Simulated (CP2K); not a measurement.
**PM6 run of C5H12Si (vinyltrimethylsilane)**

Aim: the energy change on altering one bond length of C5H12Si (vinyltrimethylsilane) at PM6, from 2 runs. 

Program for the calculation: CP2K 2026.2.

5 further runs of the same task are left out: 5 set aside as unsound or not needed.

### 1 The molecule

C5H12Si has 18 atoms, charge 0, and is taken as a singlet. As SMILES, `C=C[Si](C)(C)C`. Geometry: relaxed at PBE0-D4/def2-TZVP. This is one conformer, not always the lowest.

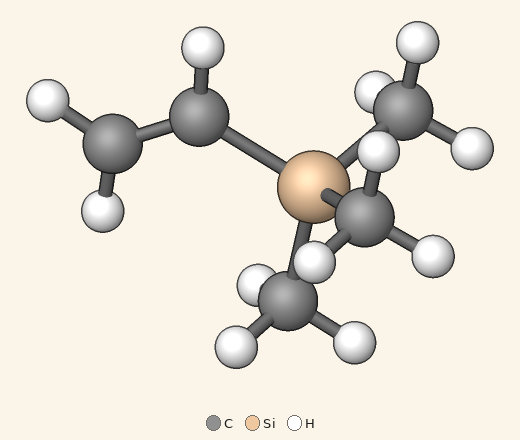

The structure, seen from a chosen angle (carbon grey, silicon light orange, hydrogen white).

### 2 A single-point energy at PM6

calc.inp

```
&GLOBAL
    PROJECT calc
    RUN_TYPE ENERGY
    PRINT_LEVEL MEDIUM
&END GLOBAL

&FORCE_EVAL
    METHOD QUICKSTEP
    &DFT
        &QS
            METHOD PM6
            EPS_DEFAULT 1.0E-10
            &SE
                &COULOMB
                    CUTOFF [angstrom] 50
                    RC_RANGE [angstrom] 0
                &END COULOMB
                &EXCHANGE
                    CUTOFF [angstrom] 50
                    RC_RANGE [angstrom] 0
                &END EXCHANGE
            &END SE
        &END QS
        # cluster boundary conditions
        &POISSON
            PERIODIC NONE
            POISSON_SOLVER ANALYTIC
        &END POISSON
        # SCF settings
        &SCF
            SCF_GUESS ATOMIC
            EPS_SCF 1.0E-07
            MAX_SCF 40
            &OT
                MINIMIZER CG
                PRECONDITIONER FULL_ALL
            &END OT
            &OUTER_SCF
                EPS_SCF 1.0E-07
                MAX_SCF 10
            &END OUTER_SCF
        &END SCF
        # extra output
        &PRINT
            &MOMENTS
                PERIODIC F
                REFERENCE COM
                MAX_MOMENT 1
            &END MOMENTS
            &MO_CUBES
                NLUMO 3
                NHOMO -1
                WRITE_CUBE F
            &END MO_CUBES
            &HIRSHFELD OFF
            &END HIRSHFELD
        &END PRINT
    &END DFT
    # structure
    &SUBSYS
        &CELL
            ABC 17.7 16.3 16.8
            PERIODIC NONE
        &END CELL
        &COORD
            UNIT bohr
            C     -4.6552836    -1.0598529     0.8335771
            C     -3.0235618     0.0783480    -0.7034317
            Si     0.4724504     0.1851743    -0.2102131
            C      1.3110353    -1.5444165     2.7614190
            C      1.4953781     3.5703541     0.0233003
            C      2.0694958    -1.3274381    -2.9890554
            H     -6.6779898    -1.0777675     0.4762110
            H     -4.0406691    -2.0344036     2.5336692
            H     -3.7964409     1.0141215    -2.3706425
            H      0.4129807    -0.6902603     4.4137388
            H      3.3543584    -1.4983827     3.0650980
            H      0.7359349    -3.5261912     2.6716570
            H      0.6083217     4.5038221     1.6378634
            H      3.5446916     3.7110820     0.2498974
            H      0.9769695     4.6229315    -1.6773965
            H      1.5260672    -3.3118773    -3.1673889
            H      1.5606114    -0.3730697    -4.7495054
            H      4.1255745    -1.2421359    -2.7988167
        &END COORD
        &TOPOLOGY
            &CENTER_COORDINATES
            &END CENTER_COORDINATES
        &END TOPOLOGY
    &END SUBSYS
&END FORCE_EVAL
```

Run with:

```bash
$ OMP_NUM_THREADS=1 cp2k.psmp -i calc.inp > calc.out 2>&1
```

Output (excerpt; [...] marks lines left out):

```text
CP2K| version string:                                       CP2K version 2026.2
[...]
 GLOBAL| Method name                                                        CP2K
[...]
 GLOBAL| Run type                                                         ENERGY
[...]
                             - Atoms:                                         18
[...]
                             - Spherical basis functions:                     41
[...]
 Number of electrons:                                                         36
[...]
     1 OT CG       0.15E+00    0.0     0.29356318       -22.0731547613 -2.21E+01
[...]
     8 OT CG       0.40E+00    0.0     0.00000004       -31.2120278456 -4.60E-12
  *** SCF run converged in     8 steps ***
  Core-core repulsion energy [eV]:                           2919.98198897055636
  Core Hamiltonian energy [eV]:                             -1353.93293407107035
  Two-electron integral energy [eV]:                        -4830.74305109674788
  Electronic energy [eV]:                                   -3769.30445961944406
  Total energy [eV]:                                         -849.32247064888838
  Atomic reference energy [eV]:                               848.26463087866989
  Heat of formation [kcal/mol]:                               -24.39436655237022
[...]
 SE_DIPOLE| Moment [Debye]         -0.32401364      -0.01139488      -0.04268741
 SE_DIPOLE| Derivative [a.u.]       0.00000000       0.00000000       0.00000000
 *** WARNING in qs_scf_post_se.F:140 :: Printing of MO cube files not ***
 *** implemented for Semi-Empirical method.                           ***
 ENERGY| Total FORCE_EVAL ( QS ) energy [hartree]            -31.212027845627304
[...]
```

Run time: 2 s. Hardware: 1 thread of Intel Xeon at 2.70GHz, shared host; peak memory 0.19 GiB.

### 3 The distorted shape, same level

molecule.inp

```
&GLOBAL
 PROJECT_NAME molecule
 RUN_TYPE ENERGY
 PRINT_LEVEL MEDIUM
&END

&FORCE_EVAL
 METHOD QS
 &DFT
  CHARGE 0
  MULTIPLICITY 1
  ! Quickstep
  &QS
   METHOD PM6
   EPS_DEFAULT 1.0E-10
   &SE
    &COULOMB
     CUTOFF [angstrom] 50
     RC_RANGE [angstrom] 0
    &END
    &EXCHANGE
     CUTOFF [angstrom] 50
     RC_RANGE [angstrom] 0
    &END
   &END
  &END
  &POISSON
   PERIODIC NONE
   POISSON_SOLVER ANALYTIC
  &END
  ! SCF settings
  &SCF
   SCF_GUESS ATOMIC
   EPS_SCF 1.0E-07
   MAX_SCF 40
   &OT ON
    MINIMIZER CG
    PRECONDITIONER FULL_ALL
   &END
   &OUTER_SCF
    EPS_SCF 1.0E-07
    MAX_SCF 10
   &END
  &END
  ! extra output
  &PRINT
   &MOMENTS
    PERIODIC F
    REFERENCE COM
    MAX_MOMENT 1
   &END
   &MO_CUBES
    NLUMO 3
    NHOMO -1
    WRITE_CUBE F
   &END
   &HIRSHFELD OFF
   &END
  &END
 &END
 ! atoms, cell and kinds
 &SUBSYS
  &CELL
   ABC [angstrom] 17.7 17.6 16.8
   PERIODIC NONE
  &END
  &COORD
   UNIT bohr
   C     -3.9651726     1.3182465     0.9412896
   C     -2.3334508     2.4564474    -0.5957192
   Si     1.1625614     2.5632736    -0.1025006
   C      2.0011463     0.8336829     2.8691315
   C      2.1854891     5.9484534     0.1310128
   C      2.7596067     1.0506613    -2.8813429
   H     -5.9878788     1.3003319     0.5839235
   H     -3.3505581     0.3436958     2.6413817
   H     -3.1063299     3.3922209    -2.2629300
   H      1.1030917     1.6878391     4.5214513
   H      4.0444693     0.8797166     3.1728105
   H      0.7359349    -3.5261912     2.6716570
   H      1.2984327     6.8819215     1.7455759
   H      4.2348025     6.0891813     0.3576099
   H      1.6670805     7.0010309    -1.5696840
   H      2.2161782    -0.9337779    -3.0596764
   H      2.2507224     2.0050297    -4.6417929
   H      4.8156855     1.1359635    -2.6911042
  &END
  &TOPOLOGY
   &CENTER_COORDINATES
   &END
  &END
 &END
&END
```

Run with:

```bash
$ OMP_NUM_THREADS=1 cp2k.psmp -i molecule.inp -o molecule.out
```

Output (excerpt; [...] marks lines left out):

```text
CP2K| version string:                                       CP2K version 2026.2
[...]
 GLOBAL| Method name                                                        CP2K
[...]
 GLOBAL| Run type                                                         ENERGY
[...]
                             - Atoms:                                         18
[...]
                             - Spherical basis functions:                     41
[...]
 Number of electrons:                                                         36
[...]
     1 OT CG       0.15E+00    0.0     0.28698242       -22.4028137701 -2.24E+01
[...]
     8 OT CG       0.35E+00    0.0     0.00000007       -30.9875076635 -9.99E-12
  *** SCF run converged in     8 steps ***
  Core-core repulsion energy [eV]:                           2874.98654170199461
  Core Hamiltonian energy [eV]:                             -1342.38012679322901
  Two-electron integral energy [eV]:                        -4751.63876139425884
  Electronic energy [eV]:                                   -3718.19950749035843
  Total energy [eV]:                                         -843.21296578836370
  Atomic reference energy [eV]:                               848.26463087866989
  Heat of formation [kcal/mol]:                               116.49417367555270
[...]
 SE_DIPOLE| Moment [Debye]         -0.24259491       1.00169122      -0.36957860
 SE_DIPOLE| Derivative [a.u.]       0.00000000       0.00000000       0.00000000
 *** WARNING in qs_scf_post_se.F:140 :: Printing of MO cube files not ***
 *** implemented for Semi-Empirical method.                           ***
 ENERGY| Total FORCE_EVAL ( QS ) energy [hartree]            -30.987507663459034
[...]
```

Wall time 1.8 s (1 thread of Intel Xeon at 2.70GHz, shared host); peak memory 0.19 GiB.

### 4 Summary of results

Level: PM6.

| quantity | value |
| --- | --- |
| first shape: total energy | -31.21203 Eh |
| first shape: dipole moment | 0.33 D |
| first shape: heat of formation | -24.4 kcal/mol |
| distorted shape: total energy | -30.98751 Eh |
| distorted shape: dipole moment | 1.09 D |
| distorted shape: heat of formation | 116.5 kcal/mol |
| energy change with the C4–H12 bond stretched from 1.093 to 2.405 Å | 6.110 eV |

What this shows: One bond (distorted shape) is far stretched, which a spin-restricted single reference describes badly. With the C4–H12 bond stretched from 1.093 to 2.405 Å the energy rises by 6.11 eV (589 kJ/mol). The first shape isn't relaxed at this level, so the change isn't measured from a minimum. A restricted reference can't describe the breaking bond well at this length.
